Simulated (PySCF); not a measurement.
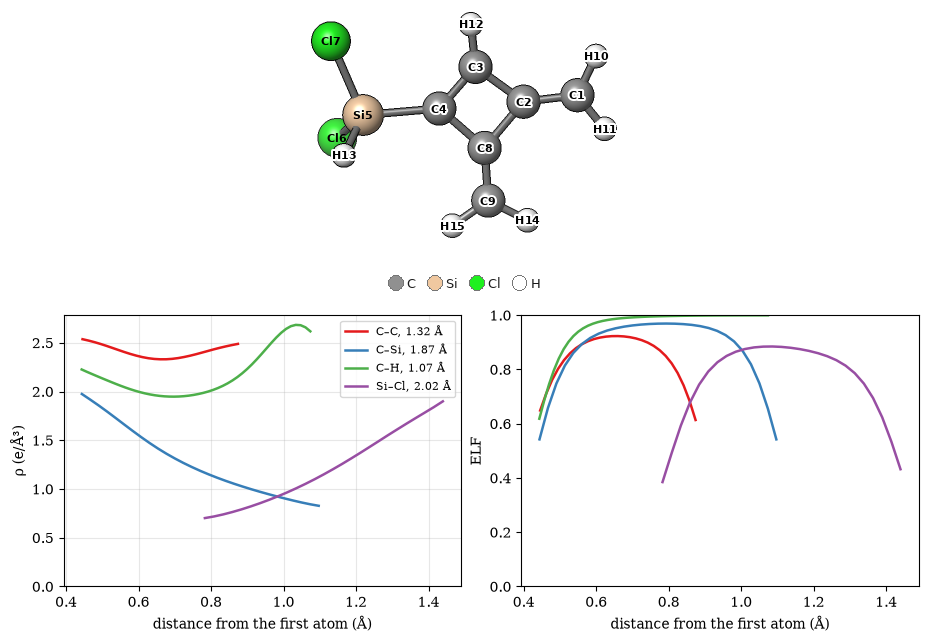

C$_{6}$H$_{6}$Cl$_{2}$Si (SMILES C=C1C=C([SiH](Cl)Cl)C1=C). Total electron density and electron localisation function along straight lines between neighbouring atoms. The curves leave out the atomic cores. The structure is drawn too.

Geometry: GFN2-xTB.

Theory: PBE0/pcSseg-1, SCF density, gas phase, non-relativistic (PySCF 2.14.0).

Input file:

```
{"job": {"kind": "nmr", "xc": "PBE0", "basis": "pcSseg-1"}, "charge": 0, "multiplicity": 1}
C     -2.404270    -1.074967    -0.811031
C     -1.186938    -0.709267    -0.443851
C      0.145697    -1.319394    -0.423888
C      0.738327    -0.206673     0.092963
Si     2.480877     0.260315     0.573712
Cl     3.088745     1.823690    -0.554740
Cl     3.675906    -1.332312     0.232376
C     -0.558000     0.518003     0.128971
C     -0.964773     1.713461     0.510884
H     -2.600117    -2.054611    -1.213720
H     -3.242541    -0.405720    -0.722319
H      0.512458    -2.286242    -0.713134
H      2.585417     0.635546     1.978290
H     -1.998931     2.004351     0.438490
H     -0.276270     2.441808     0.905084
```

Command:

```sh
OMP_NUM_THREADS=1 python probes_run.py task.json out
```

Question: Compare the contacts.

Answer: C–C (1.32 Å): the density is about 2.3 e/Å³ at the midpoint; the ELF peaks at about 0.90 between the atoms (a short, multiple covalent bond).
C–Si (1.87 Å): the density is about 0.97 e/Å³ at the midpoint; the ELF peaks at about 0.95 between the atoms (a shared electron pair).
C–H (1.07 Å): ρ at the midpoint is about 2.1 e/Å³; the ELF climbs to about 1 towards the hydrogen, as it does in any bond to H: an ordinary covalent bond to hydrogen.
Si–Cl (2.02 Å): ρ at the midpoint is about 0.97 e/Å³; the ELF peaks at about 0.90 between the atoms, as expected for a shared but strongly polarised pair.

The PBE0/pcSseg-1 NMR shielding run behind this (15 atoms in its input) took 79 s of wall time on one thread of Arm Neoverse N1, with a peak memory of 0.91 GiB. The host was shared, so the time is rough.
